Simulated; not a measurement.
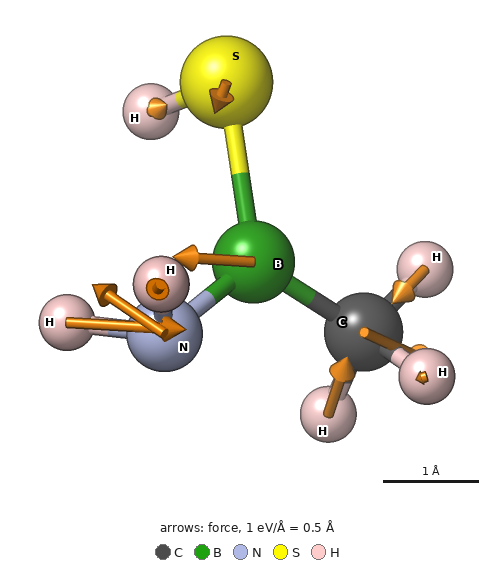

Starting geometry of CH$_{6}$BNS with the computed forces as orange arrows. The picture is a ball-and-stick view, seen from a free direction.

The run was meant to prepare an end point of a later path (torsion) calculation, from a guessed geometry; whether the relaxed structure still is that end point isn't judged here.

These are results of an electronic-structure code, RKS PBE0-D4/6-31G*, not measurements. (no spin polarisation; force threshold 0.015 eV/Å; at most 40 steps)

> Is this structure relaxed? If not, where do the atoms go?

It isn't relaxed: the largest force vector, on the C atom, is 2.87 eV/Å. The final displacements follow the starting forces only in part (cosine between the two patterns 0.38). After 22 accepted moves (23 points after the start) the energy has fallen by 1.873 eV. The largest force component goes from 2.3 to 0.0017 eV/Å. The line search rejected the trial step at point 15 of the run, counted from 0. The largest move after the best rigid fit is that of an H atom, 1.70 Å. By element the largest moves are H 1.70 Å, C 0.25 Å, N 0.25 Å, S 0.25 Å, B 0.25 Å. Among the contacts that change: B–N 1.509 → 1.399 Å, B–S 1.946 → 1.840 Å, H–N 1.106 → 1.008 Å, C–H 1.164 → 1.096 Å. Bond angles that change, for instance: B–N–H 106.9° → 124.5°, B–N–H 107.8° → 121.8°, H–N–H 103.0° → 113.7°. Among other motions, groups turn about B–S by about 90°, B–C by about 60°.

The PBE0-D4/6-31G* relaxation behind this (10 atoms in its input) took 1.7 min of wall time on one thread of Arm Neoverse V1. Command: `dft run input.yaml --threads 1 --pin off --max-ram 2048MiB --backend cpu --events-out ev --progress --plain --runs-dir out`. The host was shared, and the program was a development build.
